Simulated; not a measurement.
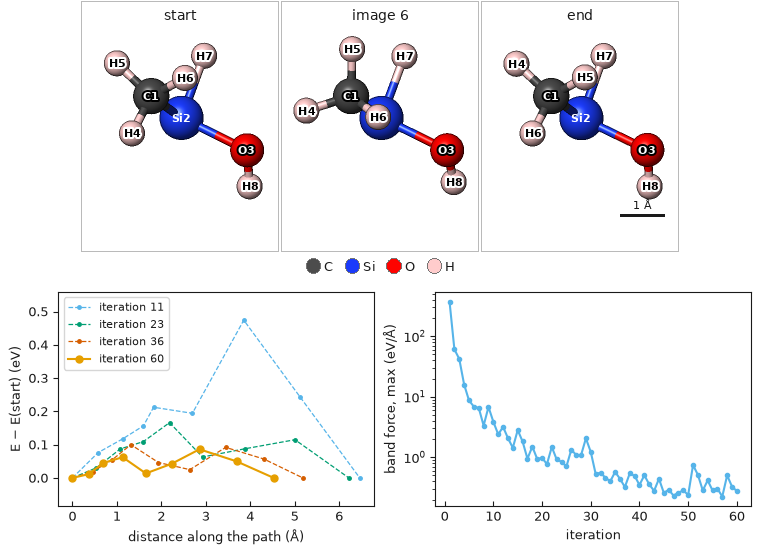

A nudged-elastic-band calculation for CH₅OSi (charge −1). Images are numbered from 0 (start) to 8 (end). The plot follows the band through its iterations. The picture is a ball-and-stick view, seen from a free direction.

These are results of RKS BHLYP/def2-SVP, not measurements. Run with 7 movable images; climbing image; force threshold 0.03 eV/Å; iteration limit 60; optimiser L-BFGS; starting path through a guess of the saddle point.

Q: How did the profile develop, and is the result final?

A: The result isn't final. The band hadn't converged when the run stopped after 60 iterations. The largest component of the band force went from 380 to 0.28 eV/Å. The barrier read from it is provisional, though the highest image hardly moved in the last two iterations. The first iteration put the highest image at 104.525 eV. The barrier is about 0.086 eV in both directions, with image 6 at the top; the ends have the same energy. The profile has 2 maxima (images 3, 6) with a dip at image 4 (+0.014 eV), which on an unconverged band is provisional.

Limits of the set-up: the basis has no diffuse functions, which an anion needs.

The run took 13 min on 1 thread of Arm Neoverse V1 (shared host), peak memory 0.13 GiB.
